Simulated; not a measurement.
# C2H4O2: ladder of methods at one geometry in Python

How do the methods compare on C2H4O2, in result and in cost? A script is to give a ladder of methods at one geometry; the system is C2H4O2. SMILES: OCC=O.

Program: an electronic-structure code through its Python package. The levels of theory stand in the script. These are calculated values, not measurements.

## 1. The structure

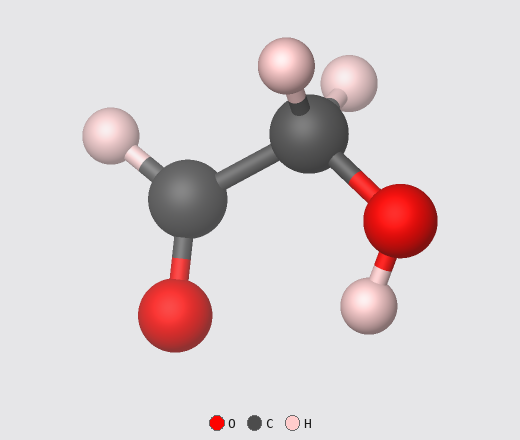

The structure that the script starts from, seen from a chosen angle (oxygen red, carbon dark grey, hydrogen pink).

The script holds or builds the structure itself.

## 2. The code

c2h4o2.py reads:

```python
"""C2H4O2 at several levels of theory."""

from pathlib import Path

import dft as az
import numpy as np
from rdkit import Chem
from rdkit.Chem import AllChem


def main() -> None:
    # a force-field geometry from the SMILES
    rd = Chem.AddHs(Chem.MolFromSmiles("OCC=O"))
    AllChem.EmbedMolecule(rd, randomSeed=938)
    AllChem.UFFOptimizeMolecule(rd)
    geometry = az.Crystal.molecule()
    for atom, xyz in zip(rd.GetAtoms(), rd.GetConformer().GetPositions()):
        geometry = geometry.atom(atom.GetSymbol(), xyz.round(5).tolist())

    calc = geometry.calculation().basis(gaussian="cc-pVDZ")

    print("functional    E (Ha)        dipole (D)   HOMO (eV)  LUMO (eV)")
    for name in ["r2scan", "r2scan0", "cam_b3lyp", "lc_wpbe", "blyp", "pbe0"]:
        r = calc.functional(name).forces().orbitals().run(threads=1, runs_dir="runs").report
        lines = Path(r["orbitals_path"]).read_text().splitlines()
        field_of = lambda key: [line.split("=")[1].strip() for line in lines if line.startswith(key)]
        orbitals = [(27.211386 * float(e), s, float(n)) for e, s, n in zip(field_of("Ene="), field_of("Spin="), field_of("Occup="))]
        homo = max(e for e, _, n in orbitals if n > 0.5)
        lumo = min(e for e, _, n in orbitals if n < 0.5)
        dipole = 4.803205 * np.linalg.norm(r["charge_distribution"]["dipole_moment_e_ang"])
        print(f"{name:10s} {r['free_energy_ev'] / 27.211386246:14.6f} {dipole:9.3f} {homo:11.3f} {lumo:10.3f}")


if __name__ == "__main__":
    main()
```

## 3. What the engine is handed

The engine receives this input (first run):

```yaml
crystal:
  periodic: [false, false, false]
  atoms:
    - { symbol: O, position_ang: [-1.20145, 0.57795, -0.44023] }
    - { symbol: C, position_ang: [-0.27075, -0.28883, 0.14421] }
    - { symbol: C, position_ang: [1.1111, 0.23052, -0.08915] }
    - { symbol: O, position_ang: [1.44755, 1.31208, 0.36566] }
    - { symbol: H, position_ang: [-2.09484, 0.18939, -0.25083] }
    - { symbol: H, position_ang: [-0.36174, -1.30068, -0.30896] }
    - { symbol: H, position_ang: [-0.45329, -0.36388, 1.2391] }
    - { symbol: H, position_ang: [1.82342, -0.35654, -0.65979] }
basis:
  gaussian:
    orbitals: cc-pVDZ
hamiltonian:
  xc: r2scan
output:
  orbitals: {}
  forces: true
```

## 4. Running it

Started as:

```console
> python c2h4o2.py
```

Output:

```text
functional    E (Ha)        dipole (D)   HOMO (eV)  LUMO (eV)
r2scan        -228.914999     3.468      -5.978     -2.060
r2scan0       -228.883651     3.669      -7.581     -0.955
cam_b3lyp     -228.939693     3.556      -8.750      0.253
lc_wpbe       -228.895397     3.631     -10.069      1.551
blyp          -228.970474     3.204      -5.484     -2.073
pbe0          -228.784009     3.536      -7.310     -1.047
```

Wall time 15 s (1 thread of Arm Neoverse V2, shared host); peak memory 0.27 GiB.

## 5. Inputs of later runs

The engine's inputs for some of the other runs:

Run 3, against run 1:

```diff
@@ -16 +16 @@
-  xc: r2scan
+  xc: cam_b3lyp
```

Run 4, against run 1:

```diff
@@ -16 +16 @@
-  xc: r2scan
+  xc: lc_wpbe
```

Run 5, against run 1:

```diff
@@ -16 +16 @@
-  xc: r2scan
+  xc: blyp
```

Lines on the test bed's own set-up are left out of the output.

## 6. What each run gave

From the records of these 6 runs:

```
run  functional  energy (eV)  SCF cycles  CPU time (s)
  1      r2scan   -6229.0945          18           3.4
  2     r2scan0   -6228.2414          15           3.3
  3   cam_b3lyp   -6229.7664          16           2.1
  4     lc_wpbe   -6228.5610          18           2.1
  5        blyp   -6230.6040          17           1.7
  6        pbe0   -6225.5300          15           1.9
```

Totals hang on method, basis and potentials, so only like runs compare.

The fields below are those of run 1.

## 7. Pictures from the orbitals

The fields below are evaluated on a grid from the run's orbitals.

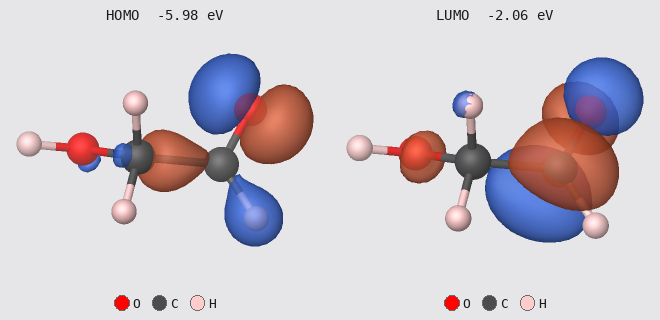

Frontier orbitals at r2SCAN/cc-pVDZ; each surface holds 70 % of the orbital's density, blue and red mark the sign.

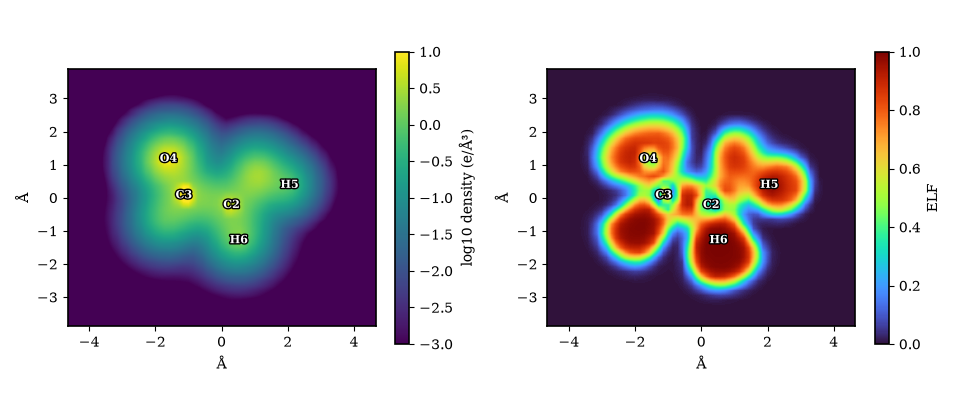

Density (left) and ELF (right) in a plane through or near 5 of the atoms.

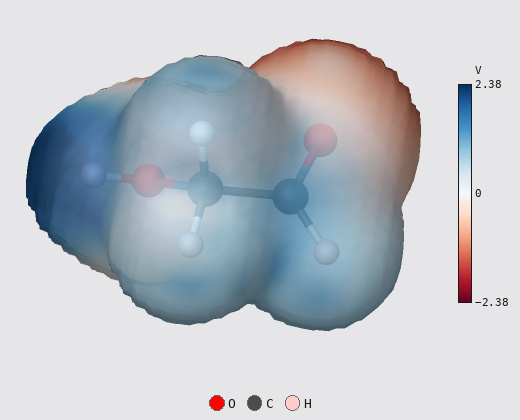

Electrostatic potential on the surface of density 0.002 e/bohr³; red is low, blue high. It runs from -1.61 V near O4 to 2.38 V near H5.

## 8. Results

| quantity | value |
| --- | --- |
| runs compared | 6 |
| HOMO-LUMO gap of the mean field (r2SCAN/cc-pVDZ) | 3.92 eV |

All 6 runs converged (15 to 18 cycles). Caveats:
- The geometry is a force-field or estimated start, not a minimum of this method, and the basis set is short of its limit. A lower total doesn't mark the better method: functionals have no common bound, and MP2 and coupled cluster aren't variational.
- Levels such as HOMO and LUMO are orbital energies: with these approximate functionals they aren't the ionisation energy and electron affinity, and their gap isn't the fundamental gap.
